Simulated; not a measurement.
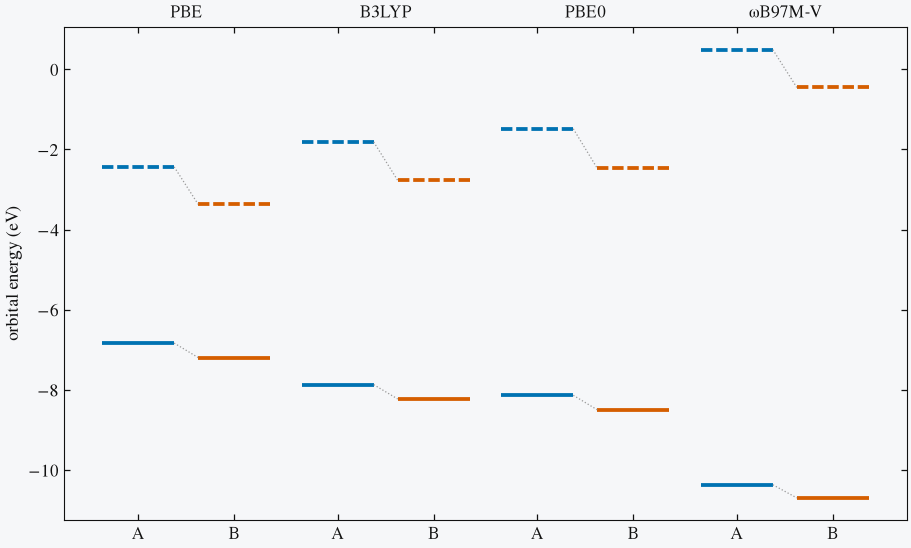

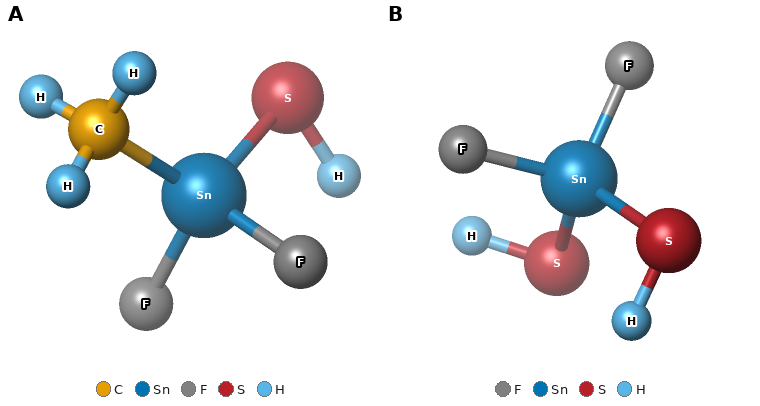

One change: A, CH₄F₂SSn (SMILES [CH3][Sn]([F])([F])[SH]), becomes B, SnH₂S₂F₂ (SMILES [F][Sn]([F])([SH])[SH]). CH₃ on Sn is replaced by SH. HOMO (solid) and LUMO (dashed) computed in def2-TZVPP at PBE0-D4/def2-TZVP geometries, both minima by their frequencies, gas phase. Empty levels above zero depend strongly on the basis.

### What does the change do to HOMO and LUMO?

PBE: the HOMO falls by 0.36 eV, the LUMO falls by 0.93 eV, and the separation goes from 4.40 to 3.83 eV. B3LYP: the HOMO falls by 0.36 eV, the LUMO falls by 0.96 eV, and the separation goes from 6.05 to 5.46 eV. PBE0: the HOMO falls by 0.36 eV, the LUMO falls by 0.99 eV, and the separation goes from 6.65 to 6.03 eV. ωB97M-V: the HOMO falls by 0.33 eV, the LUMO falls by 0.94 eV, and the separation goes from 10.86 to 10.24 eV.

### Do the functionals agree on the effect?

They agree on the direction for both levels; the HOMO shift lies between −0.36 and −0.33 eV and the LUMO shift between −0.99 and −0.93 eV, while the separations themselves differ by up to 6.5 eV between functionals.

Known limits of this run: core potentials past krypton; spin-orbit coupling is left out, and with Sn it can shift these values.
